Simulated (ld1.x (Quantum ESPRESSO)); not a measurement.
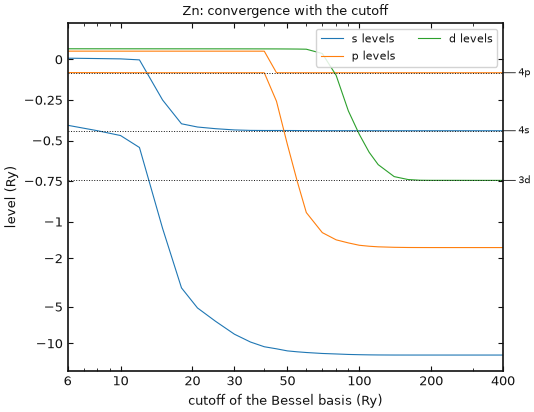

The pseudo-atom Hamiltonian at the reference potential is diagonalised in spherical Bessel functions (20 bohr box) up to the cutoff. Curves: the lowest levels of each channel that holds a bound state. Dotted lines: the all-electron valence levels.

Zinc, norm-conserving Troullier–Martins (Kleinman–Bylander form), made with ld1.x (Quantum ESPRESSO) 7.5 (PBE, scalar-relativistic). Core [Ar], reference 3d10 4s2 4p0. Waves: 4s (bound): rc 1.45 bohr; 4p (bound, empty): rc 2.40 bohr; 3d (bound): rc 1.15 bohr. Local part: all-electron potential smoothed inside 0.85 bohr (lloc = -1). Core correction: a·sin(br)/r model core, default radius (core density twice the valence density).

**Is there a ghost state?**

Ghost states below the valence levels: s at -169.5 eV, p at -22.2 eV. A ghost is a curve that settles on no dotted line: a bound state with no counterpart among the valence levels. In Ry: s -12.46, p -1.63.

**Does the ghost need a high cutoff to show?**

The lowest s curve lies clearly below the lowest valence level of its channel from about 12 Ry on and ends at -12.46 Ry.

**Read the all-electron valence levels.**

4s: -0.44 Ry; 4p: -0.08 Ry; 3d: -0.75 Ry.

Time and hardware: the calculation behind this needed 1.6 s of wall time on one thread (processor not recorded).
